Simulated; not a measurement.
# States layer by layer in six layers of 1T-ZrSSe

The density of states of six layers of 1T-ZrSSe, projected onto the atoms of each layer (PBE-D3(BJ), 12 × 12 k-points in the plane). Symbols along the top name the layers, the dashed line is the valence edge. The brightest or darkest 1 % of values share one colour.

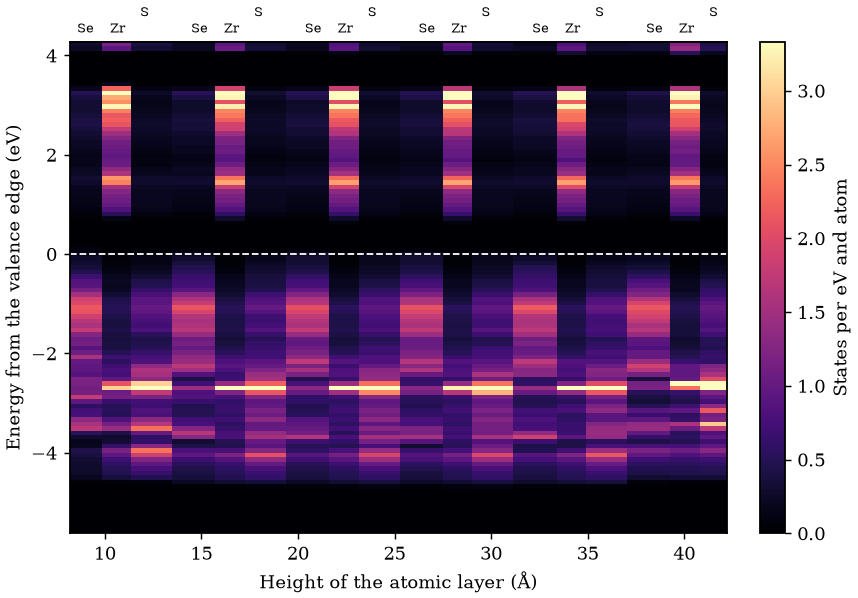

On this mesh of k-points the gap is 0.43 eV, and no layer has states in it. In the top 1 eV of the valence band the Se layer at 9.0 Å has the most states per atom (0.87 per eV), in the lowest 1 eV of the conduction band the Zr layers at 16.5, 22.4, 28.3 and 34.2 Å (0.78). Only some of the empty bands were computed, so the map stops below the last of them and may lack states near its top. The sheet is a model: the run doesn't tell whether it can be made.

The run (SCF, bands and DOS, PBE-D3(BJ), ZrSeS, 18 atoms, k-mesh 12×12×1, cutoff 420 eV) took 3.5 min on 4 threads of Arm Neoverse V1, shared host.
